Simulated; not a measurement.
C₄H₁₀AlF (SMILES C[CH2][Al]([F])[CH2]C)

```xyz
16

C     2.3977    0.4394    0.5009
C     0.9368    0.6231    0.0923
C    -1.3110    0.4427   -2.5534
C    -2.4459    0.7296   -1.5696
Al    0.4873    0.3477   -1.7904
F     1.7413    0.0090   -2.8490
H     2.5569    0.6239    1.5763
H     3.0645    1.1225   -0.0484
H     2.7551   -0.5810    0.2908
H     0.2792   -0.0431    0.6836
H     0.5852    1.6397    0.3565
H    -1.2898    1.2058   -3.3543
H    -1.4938   -0.5064   -3.0916
H    -3.4293    0.7734   -2.0663
H    -2.3082    1.6918   -1.0496
H    -2.5184   -0.0429   -0.7867
```

Geometry: PBE0-D4/def2-SVP.

Method: isolated molecule in a Gaussian basis; Kohn-Sham density functional theory, functional PBE0.

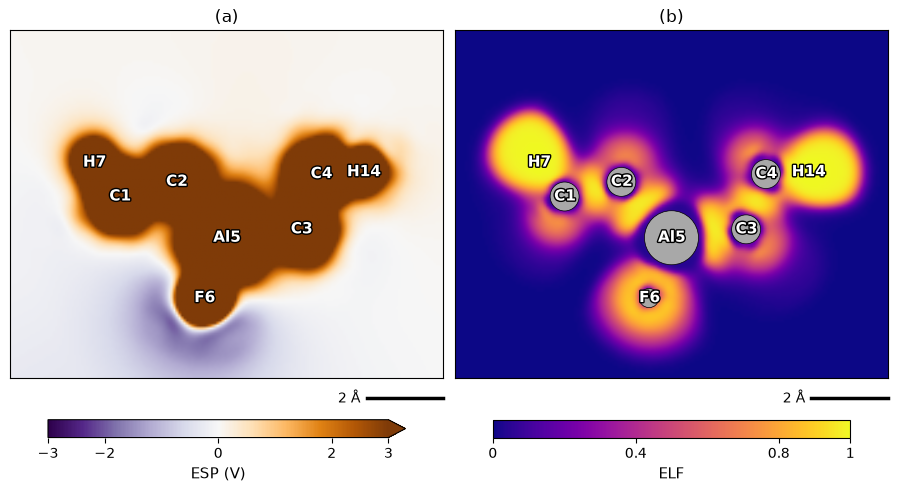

Figure 1. (a) electrostatic potential; (b) electron localisation function on the plane of atoms C2, Al5 and F6. Grey discs cover the atomic cores in the ELF map.

Q: What does the map show?

A: Atoms in the plane: C, Al, F and H.
C–C (1.53 Å): the ELF peaks at about 0.95 between the atoms: localised, covalent bonding.
Al–F (1.68 Å): the ELF peaks at about 0.85 in the valence shell of F, 0.5 Å from its nucleus, and is about 0.25 at the midpoint.
C–Al (1.96 Å): the ELF peaks at about 0.95 between the atoms, as expected for a polar covalent bond.
C–H (1.10 Å): the ELF climbs to about 1 towards the hydrogen, as it does in any bond to H (an ordinary covalent bond to hydrogen).
The ELF also peaks beside F6, away from the bonds: lone-pair regions.
In this plane, outside the dense part of the molecule, the potential is most negative (−2.0 V) near F6.

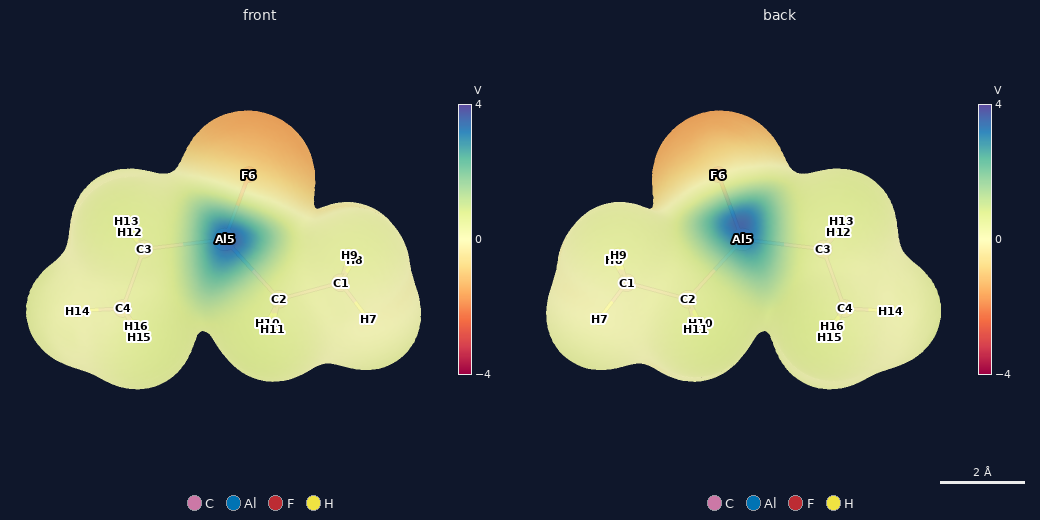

Figure 2. The electrostatic potential painted on the density surface at 0.002 e/bohr³, seen from the front and from behind; red is negative and blue positive.

Q: Where is the surface potential most negative and most positive?

A: The most negative region (about −1.6 V) lies over F6, the most positive (about +3.4 V) over Al5.

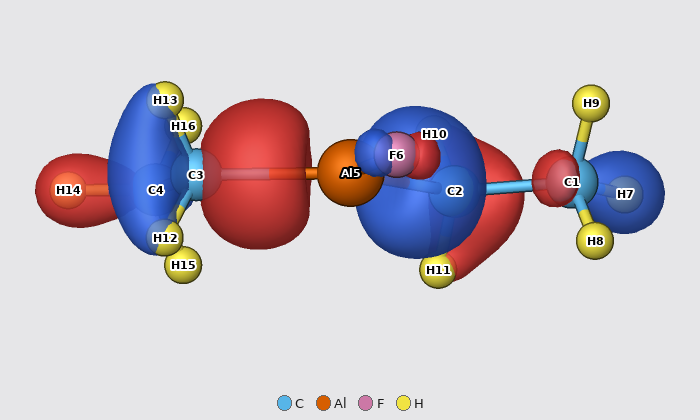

Figure 3. The HOMO at ±0.15 Å⁻³ᐟ² (blue and red are the two phases), seen from one side.

Q: What is the character of this orbital?

A: Its weight (Hirshfeld) is mainly on C3 (about 25 %), C2 (about 25 %) and Al5 (about 15 %). Its energy is −7.33 eV.

Time and hardware: the run behind this (16 atoms in its input) took 9 s (wall time) on 2 threads of Arm Neoverse V2. Launch command: `dft run input.yaml --threads 2 --pin off --max-ram 6090MiB --events-out events.jsonl --progress --plain --runs-dir runs`. The host was shared, so the time is rough. The program was a development build.
